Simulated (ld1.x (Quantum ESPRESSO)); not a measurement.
# Pseudopotential generation for Ta

Tantalum (Ta, Z = 73), core [Xe] 4f14, reference valence 5d3 6s2 6p0, valence charge 5. Level asked for: ultrasoft potential, PBE, scalar-relativistic, made with ld1.x (Quantum ESPRESSO) 7.5.

**Input file**
```
 &input
   title='Ta', zed=73., rel=1, dft='PBE', iswitch=3,
   config='[Xe] 4f14 5d3 6s2 6p0',
   nld=3, rlderiv=4.05, eminld=-2.0, emaxld=5.0, deld=0.02
 /
 &inputp
   pseudotype=3, tm=.true., lloc=-1, rcloc=2.90,
   nlcc=.false.,
   which_augfun='PSQ', rmatch_augfun=1.50,
   file_pseudopw='Ta.UPF', file_wfcaegen='ae.wfc', file_wfcncgen='nc.wfc', file_beta='beta', file_chi='chi', file_wfcusgen='us.wfc'
 /
6
6S  1  0   2.00   0.00  2.05  2.40  0.0
6S  1  0   0.00   0.60  2.05  2.40  0.0
6P  2  1   0.00   0.00  3.50  3.75  0.0
6P  2  1   0.00   1.05  3.50  3.75  0.0
5D  3  2   3.00   0.00  1.45  1.95  0.0
5D  3  2   0.00   2.05  1.45  1.95  0.0
 &test
   configts(1)='5d3 6s2 6p0'
 /
```

Hardware: 1 CPU thread, shared host.

Run as:
```bash
ld1.x < Ta.in > Ta.out
```

**Output**
```
     Program LD1 v.7.5
     --------------------------- All-electron run ----------------------------

     Ta
     scalar relativistic calculation

     atomic number is 73.00
     dft =PBE   lsd =0 sic =0 latt =0  beta=0.20 tr2=1.0E-14
     Exchange-correlation= PBE
                           (   1   4   3   4   0   0   0)
     mesh =1273 r(mesh) = 100.43799 a.u. xmin = -7.00 dx = 0.01250
     1 Ry =  13.60569312 eV, c = 137.03599908

     n l     nl                  e(Ry)          e(Ha)          e(eV)
     1 0     1S 1( 2.00)     -4951.7605     -2475.8802    -67372.1337
     2 0     2S 1( 2.00)      -850.7551      -425.3776    -11575.1131
     2 1     2P 1( 6.00)      -745.4767      -372.7383    -10142.7271
     3 0     3S 1( 2.00)      -194.8940       -97.4470     -2651.6676
     3 1     3P 1( 6.00)      -163.5864       -81.7932     -2225.7059
     4 0     4S 1( 2.00)       -39.7359       -19.8680      -540.6347
     4 1     4P 1( 6.00)       -29.4680       -14.7340      -400.9329
     3 2     3D 1(10.00)      -127.0809       -63.5405     -1729.0238
     5 0     5S 1( 2.00)        -5.3656        -2.6828       -73.0021
     5 1     5P 1( 6.00)        -2.8957        -1.4479       -39.3986
     4 2     4D 1(10.00)       -16.3309        -8.1655      -222.1936
     4 3     4F 1(14.00)        -1.8157        -0.9079       -24.7045
     5 2     5D 1( 3.00)        -0.2639        -0.1320        -3.5906
     6 0     6S 1( 2.00)        -0.4000        -0.2000        -5.4422
     6 1     6P 1( 0.00)        -0.1023        -0.0511        -1.3912

     final scf error:  1.8E-15 reached in  29 iterations

     Etot =  -31209.127620 Ry,  -15604.563810 Ha, -424621.813034 eV

     Ekin =   34296.311234 Ry,   17148.155617 Ha,  466625.085903 eV
     Encl =  -77083.937461 Ry,  -38541.968731 Ha,-1048780.397810 eV
     Eh   =   12208.679052 Ry,    6104.339526 Ha,  166107.540615 eV
     Exc  =    -630.180445 Ry,    -315.090222 Ha,   -8574.041741 eV

     normalization and overlap integrals

     s(1S/1S) =  1.000000  <r> =   0.0187  <r2> =    0.0005  r(max) =   0.0116
     s(2S/2S) =  1.000000  <r> =   0.0789  <r2> =    0.0074  r(max) =   0.0670
     s(2P/2P) =  1.000000  <r> =   0.0706  <r2> =    0.0061  r(max) =   0.0549
     s(3S/3S) =  1.000000  <r> =   0.2048  <r2> =    0.0479  r(max) =   0.1891
     s(3P/3P) =  1.000000  <r> =   0.2049  <r2> =    0.0487  r(max) =   0.1868
     s(4S/4S) =  1.000000  <r> =   0.4587  <r2> =    0.2376  r(max) =   0.4262
     s(4P/4P) =  1.000000  <r> =   0.4877  <r2> =    0.2706  r(max) =   0.4480
     s(3D/3D) =  1.000000  <r> =   0.1856  <r2> =    0.0404  r(max) =   0.1529
     s(5S/5S) =  1.000000  <r> =   1.1000  <r2> =    1.3609  r(max) =   0.9847
     s(5P/5P) =  1.000000  <r> =   1.2940  <r2> =    1.9028  r(max) =   1.1298
     s(4D/4D) =  1.000000  <r> =   0.5231  <r2> =    0.3173  r(max) =   0.4593
     s(4F/4F) =  1.000000  <r> =   0.6395  <r2> =    0.5210  r(max) =   0.4424
     s(5D/5D) =  1.000000  <r> =   2.2575  <r2> =    6.3202  r(max) =   1.5833
     s(6S/6S) =  1.000000  <r> =   3.2994  <r2> =   12.4368  r(max) =   2.7789
     s(6P/6P) =  1.000000  <r> =   4.9596  <r2> =   28.8401  r(max) =   3.8944

     ------------------------ End of All-electron run ------------------------

     --------------------- Generating US pseudopotential ---------------------

      Generating local potential from pseudized AE potential:
      Matching radius rcloc =   2.9000

      Local pseudo, rcloc= 2.885 Estimated cut-off energy=     2.94 Ry
      Wfc-us  6S rcutus= 2.422  Estimated cut-off energy=    20.61 Ry
      Wfc-us  6S rcutus= 2.422  Estimated cut-off energy=     8.42 Ry
      Wfc-us  6P rcutus= 3.704  Estimated cut-off energy=     5.41 Ry
      Wfc-us  6P rcutus= 3.704  Estimated cut-off energy=     8.60 Ry
      Wfc-us  5D rcutus= 1.934  Estimated cut-off energy=    30.21 Ry
      Wfc-us  5D rcutus= 1.934  Estimated cut-off energy=    42.38 Ry

     Q pseudized with Bessel functions
     Expected ecutrho=     166.8113 due to l1=  2   l2=  2

       Warning: n=1, l=0 expected 0 nodes, found 1
       Setting wfc to zero for this iteration
       (This warning will only be printed once per wavefunction)

       Zero norm: self consistency problem; state:  2 (l=  0, j=0.0)

 %%%%%%%%%%%%%%%%%%%%%%%%%%%%%%%%%%%%%%%%%%%%%%%%%%%%%%%%%%%%%%%%%%%%%%%%%%%%%%
     Error in routine chargeps (1):
     negative rho
 %%%%%%%%%%%%%%%%%%%%%%%%%%%%%%%%%%%%%%%%%%%%%%%%%%%%%%%%%%%%%%%%%%%%%%%%%%%%%%

     stopping ...
```

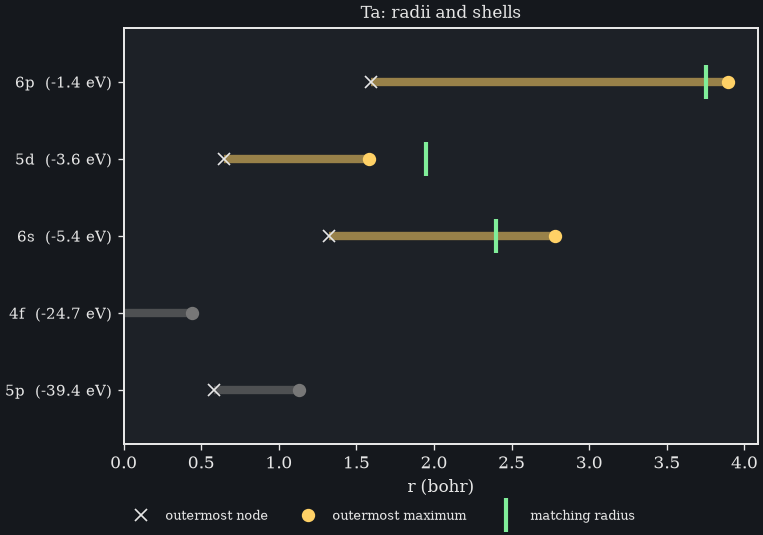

Fig. 1: Outer shells of the all-electron reference atom: each bar runs from the outermost node (or the nucleus) to the outermost maximum of u(r); the tick is the radius chosen for the pseudo-wave. Shells without a tick have no pseudo-wave of their own. Levels, nodes and maxima are from ld1.x, scalar-relativistic.

- Radii against the shells: 6s: 2.40 bohr, between node and maximum; 5d: 1.95 bohr, outside the maximum; 6p: 3.75 bohr, between node and maximum.

**What the run reported**

| quantity | value |
| --- | --- |
| outcome | ended with an error |

**What went wrong**

The generator stopped with the message “chargeps: negative rho”. In words: the spherical valence density built from the smooth waves and the augmentation charge turned negative at some radius.

The calculation behind this lasted 0.18 s of wall time on one thread (processor not recorded).
